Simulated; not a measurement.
CH$_{2}$BrNO: several calculations on one system

### Relaxation

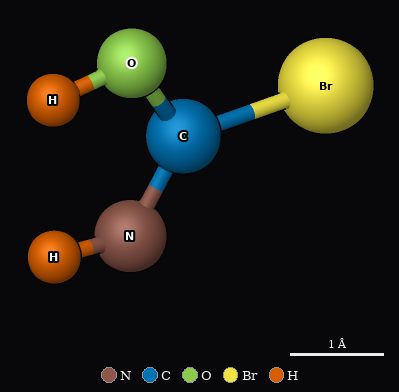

CH₂BrNO, before the relaxation. The picture is a ball-and-stick view, seen at a tilt.

The run was meant to prepare an end point of a later path (torsion) calculation, from a guessed geometry; whether the relaxed structure still is that end point isn't judged here.

All numbers below come from RKS PBE0/def2-SVP.

The input:
```yaml
crystal:
  periodic: [false, false, false]
  atoms:
    - { symbol: "N", position_ang: [0.0941, 0.7361, -0.8234] }
    - { symbol: C, position_ang: [-0.3706, -0.2255, -0.155] }
    - { symbol: O, position_ang: [0.2355, -0.5938, 0.9527] }
    - { symbol: Br, position_ang: [-1.8105, -1.1787, -0.7351] }
    - { symbol: H, position_ang: [0.8696, 1.2059, -0.4366] }
    - { symbol: H, position_ang: [1.0241, -0.0079, 1.1512] }
basis:
  gaussian: { orbitals: def2-SVP }
hamiltonian:
  xc: pbe0
relax:
  f_tol: 0.015
  max_steps: 40
```

Launched with:
```bash
dft run input.yaml --threads 1 --pin off --max-ram 2048MiB --backend cpu --events-out ev --progress --plain --runs-dir out
```

Where does the relaxation end?

The atom that moves furthest after the best rigid fit is H6 (0.14 Å). By element the largest moves are H 0.14 Å, C 0.10 Å, N 0.09 Å, Br 0.07 Å, O 0.06 Å. Among the contacts that change: C2–Br4 1.822 → 1.892 Å, N1–H5 0.986 → 1.023 Å, O3–H6 1.002 → 0.968 Å, C2–O3 1.315 → 1.338 Å. Among the angles between lasting bonds that change: N1–C2–O3 119.4° → 131.0°, O3–C2–Br4 119.1° → 109.0°, C2–N1–H5 116.5° → 112.9°. After 6 geometry steps the energy has fallen by 37.8 kJ/mol. Largest force component: 2.9 eV/Å at the start, 0.014 eV/Å at the end.

Final geometry:

```xyz
6

N     0.0686    0.7917   -0.8896
C    -0.2953   -0.1682   -0.1711
O     0.2035   -0.6449    0.9754
Br   -1.7933   -1.2097   -0.6711
H     0.8876    1.2792   -0.5177
H     0.9711   -0.1121    1.2280
```

After the run, drawn alike:

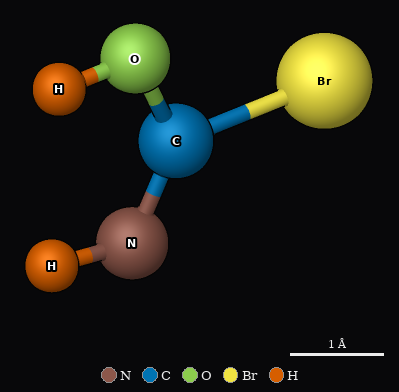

### Relaxation

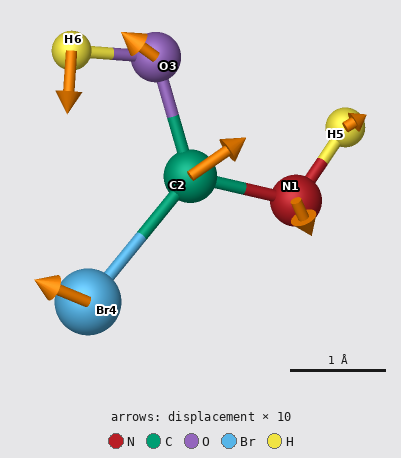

A relaxation of CH$_{2}$BrNO. The starting structure is drawn; orange arrows show the displacements, 10 times their true length. The two geometries are superimposed by the best rigid fit.

A ball-and-stick model, seen at a tilt.

The run was meant to prepare an end point of a later path (torsion) calculation, from a guessed geometry; whether the relaxed structure still is that end point isn't judged here.

Level of theory: RKS PBE0/def2-SVP.

Input
```yaml
crystal:
  periodic: [false, false, false]
  atoms:
    - { symbol: "N", position_ang: [0.0941, 0.7361, -0.8234] }
    - { symbol: C, position_ang: [-0.3706, -0.2255, -0.155] }
    - { symbol: O, position_ang: [0.2355, -0.5938, 0.9527] }
    - { symbol: Br, position_ang: [-1.8105, -1.1787, -0.7351] }
    - { symbol: H, position_ang: [0.8696, 1.2059, -0.4366] }
    - { symbol: H, position_ang: [-0.21532, -1.38495, 1.37152] }
basis:
  gaussian: { orbitals: def2-SVP }
hamiltonian:
  xc: pbe0
relax:
  f_tol: 0.015
  max_steps: 40
```

Run as
```bash
dft run input.yaml --threads 1 --pin off --max-ram 2048MiB --backend cpu --events-out ev --progress --plain --runs-dir out
```

### Describe the change and its energy.

C2 moves most after the best rigid fit: 0.073 Å. Largest moves by element: C 0.073 Å, H 0.067 Å, Br 0.067 Å, O 0.048 Å, N 0.047 Å. Among the contacts that change: C2–Br4 1.822 → 1.919 Å, N1–H5 0.986 → 1.023 Å, O3–H6 1.002 → 0.966 Å, C2–O3 1.315 → 1.335 Å. Bond angles that change, for instance: N1–C2–O3 119.4° → 127.4°, O3–C2–Br4 119.1° → 112.6°, C2–N1–H5 116.5° → 110.9°. Over 6 geometry steps the energy falls by 0.267 eV. Largest force component: 2.5 eV/Å at the start, 0.0056 eV/Å at the end. The run took 20 s on 1 thread of Intel(R) Xeon(R) Platinum 8488C (Sapphire Rapids) (shared host), peak memory 0.19 GiB.

### Path

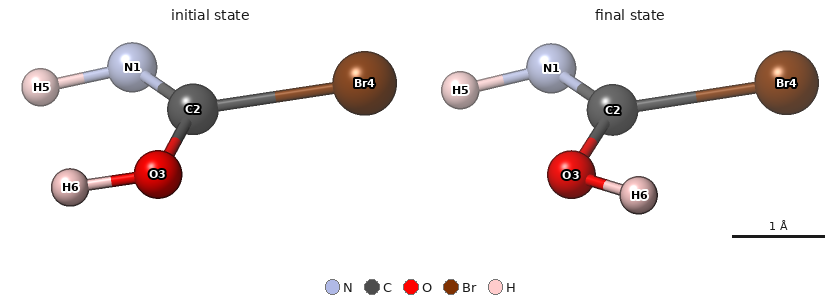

The two relaxed end points of a path for CH₂BrNO. Style: ball-and-stick. Shown from a free direction.

All numbers below come from an electronic-structure code, RKS PBE0/def2-SVP.

Settings: 5 movable images; climbing image; force threshold 0.05 eV/Å; iteration limit 60.

Start:
```xyz
6

N     0.0692    0.7912   -0.8901
C    -0.2953   -0.1681   -0.1711
O     0.2030   -0.6444    0.9758
Br   -1.7938   -1.2090   -0.6708
H     0.8885    1.2784   -0.5183
H     0.9708   -0.1119    1.2282
```

End:
```xyz
6

N     0.0442    0.8899   -1.0355
C    -0.1272    0.0017   -0.1781
O     0.5994   -0.2141    0.9211
Br   -1.5708   -1.2482   -0.3661
H     0.8492    1.4754   -0.7981
H     0.2474   -0.9687    1.4105
```

Question: What barrier does the band find between them, and by what path?

Answer: The energy climbs by 18.5 kJ/mol to image 3 and then falls by 31.2 kJ/mol, so the end point sits at −12.7 kJ/mol. The motion is a rotation about the C2–O3 bond by about 180°. No bond forms or breaks between the ends. Among the angles between lasting bonds that change up to the highest image: O3–C2–Br4 109.0° → 112.1°, C2–N1–H5 112.9° → 110.1°. The band converged in 8 iterations. The largest component of the band force went from 15 to 0.04 eV/Å. The climbing image converged on the top of the path. Its vibrational analysis gives one imaginary mode (446i cm⁻¹), as a transition state must have.

Energies of the converged images:

```csv
image,path (Å),E (kJ/mol)
0,0.00,0.0
1,0.28,4.6
2,0.55,13.9
3,0.83,18.5
4,1.20,10.3
5,1.58,-5.1
6,1.95,-12.7
```

The geometry at the top of the path:

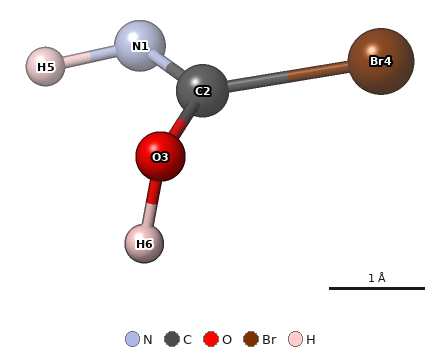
